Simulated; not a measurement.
# GeH$_{5}$Br: molecular dynamics (part 1 of 3)

- system: GeH$_{5}$Br
- method: RKS r2SCAN-D4/def2-SVP

It belongs to a series of runs on one base structure; here: dynamics from the highest image of the converged band. Figures and captions count atoms from 1; the log counts them from 0 in places.

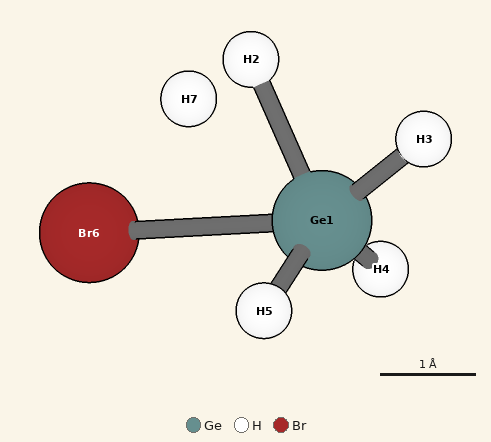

Fig. 1: The input geometry (ball-and-stick view, seen at a tilt; atoms are numbered from 1 in the order of the input). Sticks mark near contacts.

The input
```yaml
crystal:
  periodic: [false, false, false]
  atoms:
    - { symbol: Ge, position_ang: [-0.181762, 1.0e-06, -0.08667] }
    - { symbol: H, position_ang: [0.025625, -3.0e-06, 1.756142] }
    - { symbol: H, position_ang: [1.364104, 1.0e-06, 0.062036] }
    - { symbol: H, position_ang: [-0.589839, 1.329001, -0.70967] }
    - { symbol: H, position_ang: [-0.589839, -1.329, -0.70967] }
    - { symbol: Br, position_ang: [-2.690826, 2.0e-06, 1.12577] }
    - { symbol: H, position_ang: [-0.858864, -2.0e-06, 1.757064] }
basis:
  gaussian: { orbitals: def2-SVP }
hamiltonian:
  xc: r2scan
  dispersion: d4
md:
  timestep: 0.5
  n_steps: 200
  ensemble: nve
  temperature: 300.0
  initial_velocities: maxwell_boltzmann
  seed: 10861
```

Machine: 2 threads of Intel Xeon @ 2.50GHz (Skylake/Cascade Lake), 12 GiB of memory available, shared host.

Launched with:
```bash
dft run input.yaml --threads 2 --pin off --max-ram 3072MiB --backend cpu --events-out ev --progress --plain --runs-dir out
```

The program's output
```
Engine: dft, x86_64-unknown-linux-gnu
Functional definition: r2SCAN
  parameter k0 = 0.174
  parameter k1 = 0.065
  parameter a1 = 4.9479
  exchange = r2scan_x(k0 = k0, k1 = k1, a1 = a1)
  correlation = r2scan_c
986 factors; their error is unknown
mean field evaluation 1: about -126627.3077 eV, gradient 2.0e1 eV
mean field evaluation 2: about -126626.4183 eV, gradient 2.9e1 eV
mean field evaluation 4: about -126627.9961 eV, gradient 1.6e0 eV
mean field evaluation 8: about -126628.0021 eV, gradient 6.3e-2 eV
mean field evaluation 16: about -126627.9158 eV, gradient 2.7e-5 eV
mean field -126627.91575376 eV, -4653.4900724665 hartree, gradient 2.7e-5 eV, S^2 0.000000; 0 other end points of the search recorded, 0 dependent functions left out
the calculation of the forces begins
reference -126627.91576207 eV, -4653.4900727719 hartree; 36, 36 occupied and 53, 53 virtual orbitals, 986 factors
md step     0: t =     0.00 fs  T =   300.0 K  F+E_penalty+E_count = -126627.94137997 eV  E_kin = 0.193890 eV  conserved = -126627.74748997 eV  (25 SCF iters)
these checks for a lower state are left out or cut short: starts, cluster_reference, orbital_swaps, neighbouring_geometries, increment
986 factors; their error is unknown
mean field -126627.91223799 eV, -4653.4899432646 hartree, gradient 2.3e-5 eV, S^2 0.000000; 0 other end points of the search recorded, 0 dependent functions left out
the calculation of the forces begins
reference -126627.91224629 eV, -4653.4899435694 hartree; 36, 36 occupied and 53, 53 virtual orbitals, 986 factors
md step     1: t =     0.50 fs  T =   294.5 K  F+E_penalty+E_count = -126627.93782189 eV  E_kin = 0.190358 eV  conserved = -126627.74746434 eV  (28 SCF iters)
[... from here on the SCF iterations and repeated set-up lines of each step are left out, up to the last step ...]
md step     2: t =     1.00 fs  T =   279.0 K  F+E_penalty+E_count = -126627.92768265 eV  E_kin = 0.180320 eV  conserved = -126627.74736228 eV  (28 SCF iters)
md step     3: t =     1.50 fs  T =   255.9 K  F+E_penalty+E_count = -126627.91261471 eV  E_kin = 0.165410 eV  conserved = -126627.74720442 eV  (28 SCF iters)
md step     4: t =     2.00 fs  T =   229.2 K  F+E_penalty+E_count = -126627.89513995 eV  E_kin = 0.148114 eV  conserved = -126627.74702589 eV  (27 SCF iters)
md step     5: t =     2.50 fs  T =   203.0 K  F+E_penalty+E_count = -126627.87809748 eV  E_kin = 0.131229 eV  conserved = -126627.74686821 eV  (27 SCF iters)
md step     6: t =     3.00 fs  T =   181.4 K  F+E_penalty+E_count = -126627.86400988 eV  E_kin = 0.117247 eV  conserved = -126627.74676294 eV  (27 SCF iters)
md step     7: t =     3.50 fs  T =   166.9 K  F+E_penalty+E_count = -126627.85458906 eV  E_kin = 0.107867 eV  conserved = -126627.74672188 eV  (27 SCF iters)
md step     8: t =     4.00 fs  T =   160.6 K  F+E_penalty+E_count = -126627.85053212 eV  E_kin = 0.103794 eV  conserved = -126627.74673816 eV  (27 SCF iters)
md step     9: t =     4.50 fs  T =   162.2 K  F+E_penalty+E_count = -126627.85161104 eV  E_kin = 0.104818 eV  conserved = -126627.74679323 eV  (27 SCF iters)
md step    10: t =     5.00 fs  T =   170.3 K  F+E_penalty+E_count = -126627.85694603 eV  E_kin = 0.110079 eV  conserved = -126627.74686693 eV  (27 SCF iters)
md step    11: t =     5.50 fs  T =   183.2 K  F+E_penalty+E_count = -126627.86531905 eV  E_kin = 0.118376 eV  conserved = -126627.74694289 eV  (27 SCF iters)
md step    12: t =     6.00 fs  T =   198.7 K  F+E_penalty+E_count = -126627.87543953 eV  E_kin = 0.128429 eV  conserved = -126627.74701044 eV  (27 SCF iters)
md step    13: t =     6.50 fs  T =   215.2 K  F+E_penalty+E_count = -126627.88613514 eV  E_kin = 0.139073 eV  conserved = -126627.74706191 eV  (27 SCF iters)
md step    14: t =     7.00 fs  T =   231.2 K  F+E_penalty+E_count = -126627.89648607 eV  E_kin = 0.149394 eV  conserved = -126627.74709219 eV  (27 SCF iters)
md step    15: t =     7.50 fs  T =   245.7 K  F+E_penalty+E_count = -126627.90591872 eV  E_kin = 0.158821 eV  conserved = -126627.74709812 eV  (27 SCF iters)
md step    16: t =     8.00 fs  T =   258.7 K  F+E_penalty+E_count = -126627.91426773 eV  E_kin = 0.167190 eV  conserved = -126627.74707784 eV  (26 SCF iters)
md step    17: t =     8.50 fs  T =   270.4 K  F+E_penalty+E_count = -126627.92180645 eV  E_kin = 0.174774 eV  conserved = -126627.74703203 eV  (28 SCF iters)
md step    18: t =     9.00 fs  T =   282.0 K  F+E_penalty+E_count = -126627.92923548 eV  E_kin = 0.182271 eV  conserved = -126627.74696449 eV  (26 SCF iters)
md step    19: t =     9.50 fs  T =   295.1 K  F+E_penalty+E_count = -126627.93762229 eV  E_kin = 0.190739 eV  conserved = -126627.74688312 eV  (28 SCF iters)
md step    20: t =    10.00 fs  T =   311.8 K  F+E_penalty+E_count = -126627.94828335 eV  E_kin = 0.201485 eV  conserved = -126627.74679864 eV  (28 SCF iters)
md step    21: t =    10.50 fs  T =   334.0 K  F+E_penalty+E_count = -126627.96261461 eV  E_kin = 0.215891 eV  conserved = -126627.74672343 eV  (28 SCF iters)
md step    22: t =    11.00 fs  T =   363.9 K  F+E_penalty+E_count = -126627.98188607 eV  E_kin = 0.235213 eV  conserved = -126627.74667334 eV  (28 SCF iters)
md step    23: t =    11.50 fs  T =   402.8 K  F+E_penalty+E_count = -126628.00701205 eV  E_kin = 0.260349 eV  conserved = -126627.74666307 eV  (28 SCF iters)
md step    24: t =    12.00 fs  T =   451.2 K  F+E_penalty+E_count = -126628.03833351 eV  E_kin = 0.291626 eV  conserved = -126627.74670711 eV  (27 SCF iters)
md step    25: t =    12.50 fs  T =   508.4 K  F+E_penalty+E_count = -126628.07541912 eV  E_kin = 0.328601 eV  conserved = -126627.74681787 eV  (27 SCF iters)
md step    26: t =    13.00 fs  T =   572.3 K  F+E_penalty+E_count = -126628.11689704 eV  E_kin = 0.369890 eV  conserved = -126627.74700714 eV  (27 SCF iters)
md step    27: t =    13.50 fs  T =   639.1 K  F+E_penalty+E_count = -126628.16031444 eV  E_kin = 0.413030 eV  conserved = -126627.74728472 eV  (27 SCF iters)
md step    28: t =    14.00 fs  T =   703.1 K  F+E_penalty+E_count = -126628.20205152 eV  E_kin = 0.454400 eV  conserved = -126627.74765112 eV  (27 SCF iters)
md step    29: t =    14.50 fs  T =   757.1 K  F+E_penalty+E_count = -126628.23739047 eV  E_kin = 0.489307 eV  conserved = -126627.74808347 eV  (27 SCF iters)
md step    30: t =    15.00 fs  T =   792.9 K  F+E_penalty+E_count = -126628.26094899 eV  E_kin = 0.512438 eV  conserved = -126627.74851089 eV  (27 SCF iters)
md step    31: t =    15.50 fs  T =   803.0 K  F+E_penalty+E_count = -126628.26780163 eV  E_kin = 0.519001 eV  conserved = -126627.74880097 eV  (27 SCF iters)
md step    32: t =    16.00 fs  T =   784.0 K  F+E_penalty+E_count = -126628.25548152 eV  E_kin = 0.506712 eV  conserved = -126627.74876938 eV  (27 SCF iters, 3 dispersion substeps)
md step    33: t =    16.50 fs  T =   740.0 K  F+E_penalty+E_count = -126628.22655223 eV  E_kin = 0.478276 eV  conserved = -126627.74827607 eV  (27 SCF iters)
md step    34: t =    17.00 fs  T =   685.4 K  F+E_penalty+E_count = -126628.19035923 eV  E_kin = 0.442985 eV  conserved = -126627.74737434 eV  (27 SCF iters)
md step    35: t =    17.50 fs  T =   642.7 K  F+E_penalty+E_count = -126628.16181633 eV  E_kin = 0.415397 eV  conserved = -126627.74641931 eV  (27 SCF iters)
md step    36: t =    18.00 fs  T =   634.4 K  F+E_penalty+E_count = -126628.15594888 eV  E_kin = 0.410019 eV  conserved = -126627.74592944 eV  (24 SCF iters)
md step    37: t =    18.50 fs  T =   671.6 K  F+E_penalty+E_count = -126628.18030354 eV  E_kin = 0.434077 eV  conserved = -126627.74622655 eV  (22 SCF iters)
md step    38: t =    19.00 fs  T =   747.7 K  F+E_penalty+E_count = -126628.23040534 eV  E_kin = 0.483252 eV  conserved = -126627.74715326 eV  (24 SCF iters)
md step    39: t =    19.50 fs  T =   841.5 K  F+E_penalty+E_count = -126628.29208602 eV  E_kin = 0.543887 eV  conserved = -126627.74819908 eV  (24 SCF iters)
md step    40: t =    20.00 fs  T =   928.4 K  F+E_penalty+E_count = -126628.34894626 eV  E_kin = 0.600056 eV  conserved = -126627.74889032 eV  (24 SCF iters)
md step    41: t =    20.50 fs  T =   990.9 K  F+E_penalty+E_count = -126628.38949290 eV  E_kin = 0.640441 eV  conserved = -126627.74905219 eV  (25 SCF iters, 3 dispersion substeps)
md step    42: t =    21.00 fs  T =  1023.1 K  F+E_penalty+E_count = -126628.41005135 eV  E_kin = 0.661256 eV  conserved = -126627.74879519 eV  (25 SCF iters, 3 dispersion substeps)
md step    43: t =    21.50 fs  T =  1029.1 K  F+E_penalty+E_count = -126628.41344493 eV  E_kin = 0.665099 eV  conserved = -126627.74834564 eV  (24 SCF iters, 3 dispersion substeps)
md step    44: t =    22.00 fs  T =  1017.8 K  F+E_penalty+E_count = -126628.40573713 eV  E_kin = 0.657831 eV  conserved = -126627.74790645 eV  (27 SCF iters, 3 dispersion substeps)
md step    45: t =    22.50 fs  T =   998.9 K  F+E_penalty+E_count = -126628.39318652 eV  E_kin = 0.645599 eV  conserved = -126627.74758742 eV  (27 SCF iters, 3 dispersion substeps)
md step    46: t =    23.00 fs  T =   979.5 K  F+E_penalty+E_count = -126628.38048958 eV  E_kin = 0.633083 eV  conserved = -126627.74740675 eV  (27 SCF iters, 3 dispersion substeps)
md step    47: t =    23.50 fs  T =   964.0 K  F+E_penalty+E_count = -126628.37038009 eV  E_kin = 0.623055 eV  conserved = -126627.74732506 eV  (27 SCF iters, 3 dispersion substeps)
md step    48: t =    24.00 fs  T =   954.4 K  F+E_penalty+E_count = -126628.36413801 eV  E_kin = 0.616856 eV  conserved = -126627.74728174 eV  (27 SCF iters, 3 dispersion substeps)
md step    49: t =    24.50 fs  T =   951.9 K  F+E_penalty+E_count = -126628.36243724 eV  E_kin = 0.615209 eV  conserved = -126627.74722870 eV  (27 SCF iters, 3 dispersion substeps)
md step    50: t =    25.00 fs  T =   957.6 K  F+E_penalty+E_count = -126628.36605082 eV  E_kin = 0.618906 eV  conserved = -126627.74714490 eV  (27 SCF iters, 3 dispersion substeps)
md step    51: t =    25.50 fs  T =   973.4 K  F+E_penalty+E_count = -126628.37616500 eV  E_kin = 0.629124 eV  conserved = -126627.74704057 eV  (27 SCF iters, 3 dispersion substeps)
md step    52: t =    26.00 fs  T =  1001.5 K  F+E_penalty+E_count = -126628.39423977 eV  E_kin = 0.647288 eV  conserved = -126627.74695205 eV  (27 SCF iters, 3 dispersion substeps)
md step    53: t =    26.50 fs  T =  1043.7 K  F+E_penalty+E_count = -126628.42148543 eV  E_kin = 0.674555 eV  conserved = -126627.74693053 eV  (27 SCF iters, 3 dispersion substeps)
md step    54: t =    27.00 fs  T =  1100.2 K  F+E_penalty+E_count = -126628.45810096 eV  E_kin = 0.711066 eV  conserved = -126627.74703529 eV  (26 SCF iters, 3 dispersion substeps)
md step    55: t =    27.50 fs  T =  1168.4 K  F+E_penalty+E_count = -126628.50243508 eV  E_kin = 0.755121 eV  conserved = -126627.74731427 eV  (25 SCF iters, 3 dispersion substeps)
md step    56: t =    28.00 fs  T =  1241.7 K  F+E_penalty+E_count = -126628.55031871 eV  E_kin = 0.802532 eV  conserved = -126627.74778638 eV  (26 SCF iters, 3 dispersion substeps)
md step    57: t =    28.50 fs  T =  1309.8 K  F+E_penalty+E_count = -126628.59490684 eV  E_kin = 0.846502 eV  conserved = -126627.74840450 eV  (25 SCF iters, 3 dispersion substeps)
md step    58: t =    29.00 fs  T =  1359.4 K  F+E_penalty+E_count = -126628.62759153 eV  E_kin = 0.878594 eV  conserved = -126627.74899712 eV  (26 SCF iters, 3 dispersion substeps)
md step    59: t =    29.50 fs  T =  1379.1 K  F+E_penalty+E_count = -126628.64059666 eV  E_kin = 0.891316 eV  conserved = -126627.74928097 eV  (24 SCF iters, 3 dispersion substeps)
md step    60: t =    30.00 fs  T =  1364.9 K  F+E_penalty+E_count = -126628.63113164 eV  E_kin = 0.882161 eV  conserved = -126627.74897081 eV  (23 SCF iters, 3 dispersion substeps)
md step    61: t =    30.50 fs  T =  1326.9 K  F+E_penalty+E_count = -126628.60553229 eV  E_kin = 0.857590 eV  conserved = -126627.74794267 eV  (23 SCF iters, 3 dispersion substeps)
md step    62: t =    31.00 fs  T =  1290.2 K  F+E_penalty+E_count = -126628.58039943 eV  E_kin = 0.833859 eV  conserved = -126627.74654026 eV  (24 SCF iters, 3 dispersion substeps)
md step    63: t =    31.50 fs  T =  1287.0 K  F+E_penalty+E_count = -126628.57728326 eV  E_kin = 0.831780 eV  conserved = -126627.74550334 eV  (23 SCF iters, 3 dispersion substeps)
md step    64: t =    32.00 fs  T =  1340.1 K  F+E_penalty+E_count = -126628.61163933 eV  E_kin = 0.866091 eV  conserved = -126627.74554808 eV  (24 SCF iters, 3 dispersion substeps)
md step    65: t =    32.50 fs  T =  1448.1 K  F+E_penalty+E_count = -126628.68265621 eV  E_kin = 0.935920 eV  conserved = -126627.74673599 eV  (23 SCF iters, 3 dispersion substeps)
md step    66: t =    33.00 fs  T =  1584.4 K  F+E_penalty+E_count = -126628.77239536 eV  E_kin = 1.023971 eV  conserved = -126627.74842407 eV  (24 SCF iters, 3 dispersion substeps)
md step    67: t =    33.50 fs  T =  1710.2 K  F+E_penalty+E_count = -126628.85507162 eV  E_kin = 1.105277 eV  conserved = -126627.74979415 eV  (23 SCF iters, 3 dispersion substeps)
md step    68: t =    34.00 fs  T =  1792.8 K  F+E_penalty+E_count = -126628.90907368 eV  E_kin = 1.158676 eV  conserved = -126627.75039721 eV  (24 SCF iters, 3 dispersion substeps)
md step    69: t =    34.50 fs  T =  1816.2 K  F+E_penalty+E_count = -126628.92403887 eV  E_kin = 1.173805 eV  conserved = -126627.75023437 eV  (24 SCF iters, 3 dispersion substeps)
md step    70: t =    35.00 fs  T =  1782.1 K  F+E_penalty+E_count = -126628.90133725 eV  E_kin = 1.151786 eV  conserved = -126627.74955091 eV  (23 SCF iters, 3 dispersion substeps)
md step    71: t =    35.50 fs  T =  1705.2 K  F+E_penalty+E_count = -126628.85068894 eV  E_kin = 1.102066 eV  conserved = -126627.74862322 eV  (24 SCF iters, 3 dispersion substeps)
md step    72: t =    36.00 fs  T =  1606.6 K  F+E_penalty+E_count = -126628.78599987 eV  E_kin = 1.038328 eV  conserved = -126627.74767171 eV  (25 SCF iters, 3 dispersion substeps)
md step    73: t =    36.50 fs  T =  1508.6 K  F+E_penalty+E_count = -126628.72186965 eV  E_kin = 0.975014 eV  conserved = -126627.74685534 eV  (25 SCF iters, 3 dispersion substeps)
md step    74: t =    37.00 fs  T =  1430.8 K  F+E_penalty+E_count = -126628.67099671 eV  E_kin = 0.924714 eV  conserved = -126627.74628250 eV  (25 SCF iters, 3 dispersion substeps)
md step    75: t =    37.50 fs  T =  1386.9 K  F+E_penalty+E_count = -126628.64238650 eV  E_kin = 0.896376 eV  conserved = -126627.74601087 eV  (25 SCF iters, 3 dispersion substeps)
md step    76: t =    38.00 fs  T =  1383.8 K  F+E_penalty+E_count = -126628.64038688 eV  E_kin = 0.894349 eV  conserved = -126627.74603806 eV  (25 SCF iters, 3 dispersion substeps)
md step    77: t =    38.50 fs  T =  1421.0 K  F+E_penalty+E_count = -126628.66467113 eV  E_kin = 0.918368 eV  conserved = -126627.74630302 eV  (25 SCF iters, 3 dispersion substeps)
md step    78: t =    39.00 fs  T =  1492.2 K  F+E_penalty+E_count = -126628.71111143 eV  E_kin = 0.964396 eV  conserved = -126627.74671505 eV  (25 SCF iters, 3 dispersion substeps)
md step    79: t =    39.50 fs  T =  1587.4 K  F+E_penalty+E_count = -126628.77314582 eV  E_kin = 1.025958 eV  conserved = -126627.74718820 eV  (25 SCF iters, 3 dispersion substeps)
md step    80: t =    40.00 fs  T =  1694.9 K  F+E_penalty+E_count = -126628.84309424 eV  E_kin = 1.095419 eV  conserved = -126627.74767524 eV  (25 SCF iters, 3 dispersion substeps)
md step    81: t =    40.50 fs  T =  1802.3 K  F+E_penalty+E_count = -126628.91297248 eV  E_kin = 1.164805 eV  conserved = -126627.74816712 eV  (25 SCF iters, 3 dispersion substeps)
md step    82: t =    41.00 fs  T =  1897.1 K  F+E_penalty+E_count = -126628.97475184 eV  E_kin = 1.226080 eV  conserved = -126627.74867194 eV  (25 SCF iters, 3 dispersion substeps)
md step    83: t =    41.50 fs  T =  1967.0 K  F+E_penalty+E_count = -126629.02040844 eV  E_kin = 1.271241 eV  conserved = -126627.74916761 eV  (25 SCF iters, 3 dispersion substeps)
md step    84: t =    42.00 fs  T =  2000.4 K  F+E_penalty+E_count = -126629.04242558 eV  E_kin = 1.292870 eV  conserved = -126627.74955571 eV  (24 SCF iters, 3 dispersion substeps)
md step    85: t =    42.50 fs  T =  1989.4 K  F+E_penalty+E_count = -126629.03541137 eV  E_kin = 1.285772 eV  conserved = -126627.74963935 eV  (25 SCF iters, 3 dispersion substeps)
md step    86: t =    43.00 fs  T =  1933.9 K  F+E_penalty+E_count = -126628.99906673 eV  E_kin = 1.249890 eV  conserved = -126627.74917634 eV  (25 SCF iters, 3 dispersion substeps)
md step    87: t =    43.50 fs  T =  1846.7 K  F+E_penalty+E_count = -126628.94156538 eV  E_kin = 1.193510 eV  conserved = -126627.74805583 eV  (25 SCF iters, 3 dispersion substeps)
md step    88: t =    44.00 fs  T =  1754.9 K  F+E_penalty+E_count = -126628.88073642 eV  E_kin = 1.134204 eV  conserved = -126627.74653227 eV  (24 SCF iters, 3 dispersion substeps)
md step    89: t =    44.50 fs  T =  1693.7 K  F+E_penalty+E_count = -126628.83988622 eV  E_kin = 1.094622 eV  conserved = -126627.74526471 eV  (23 SCF iters, 3 dispersion substeps)
md step    90: t =    45.00 fs  T =  1691.2 K  F+E_penalty+E_count = -126628.83798785 eV  E_kin = 1.093029 eV  conserved = -126627.74495872 eV  (24 SCF iters, 3 dispersion substeps)
```

Cost: the r2SCAN-D4/def2-SVP dynamics run behind this (7 atoms in its input) needed 6.4 min of wall time on 2 threads of Intel Xeon Platinum 8259CL (Skylake/Cascade Lake). The machine was shared, and the program was a development build.
